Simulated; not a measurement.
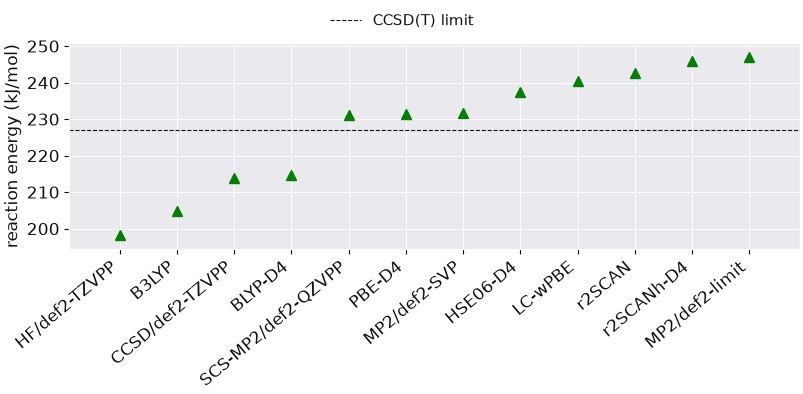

Electronic reaction energy of CH₉BOSi₂ (BOC([SiH3])[SiH3]) → CH₇BOSi (BOC[SiH3]) + SiH₂ ([SiH2]) [singlet] (SMILES in brackets) at several levels (functionals in def2-TZVPP unless a basis is named), isolated molecules at PBE0-D4 triple-zeta geometries, minima by their frequencies, no zero-point or thermal terms. The line is frozen-core CCSD(T) at the basis limit (MP2 extrapolated from triple and quadruple zeta, plus CCSD(T) less MP2 in a smaller set). No dispersion term is added to B3LYP, LC-wPBE and r2SCAN. The distance of CCSD/def2-TZVPP, SCS-MP2/def2-QZVPP and MP2/def2-SVP to the limit includes basis error. The limit lies 7.0 kJ/mol from CCSD(T)/def2-TZVPP, so the line itself is uncertain by a part of that.

Question: What do zero-point energy and temperature add?

Answer: Zero-point change −7.6 kJ/mol; at 298.15 K and 1 bar the CCSD(T) limit plus thermal terms gives an enthalpy of reaction of 223.0 and a free energy of 177.6 kJ/mol (harmonic PBE0-D4 modes, ideal gas).

Question: What range do the values span, the line included?

Answer: From 198.3 kJ/mol (HF/def2-TZVPP) to 247.0 kJ/mol (MP2/def2-limit).

Caveats: one conformer of each flexible molecule.
